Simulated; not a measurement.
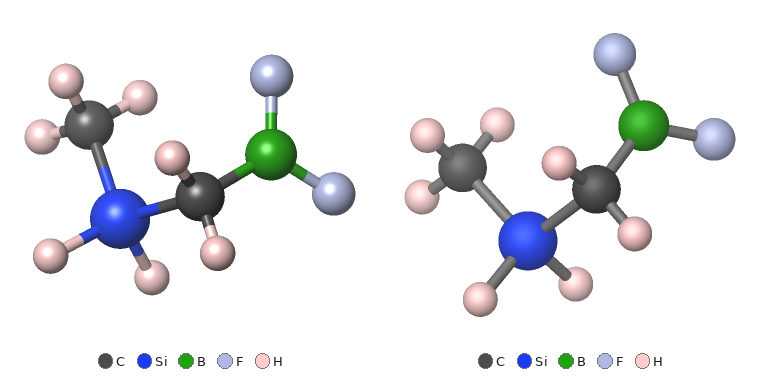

The same structure drawn twice, from different directions.

The computed structure is the end point of a PBE-D4/def2-SVP optimisation. No frequency run is at hand to confirm it as a minimum.

**Give the formula.**

C2H7BF2Si, 13 atoms: 2 carbon, 7 hydrogen, 1 boron, 2 fluorine and 1 silicon.

**What is the point group of this geometry?**

C1.

**Describe its rings.**

It has no ring.

**Give a SMILES string for it.**

C[SiH2]CB(F)F

**How many bonds of each kind are drawn?**

5 C–H, 2 C–Si, 2 B–F, 2 Si–H, 1 C–B.

The calculation behind this (13 atoms in its input) took 29 s of wall time on 2 threads of AMD EPYC 7R13. The host was shared, so the time is rough. The program was a development build.
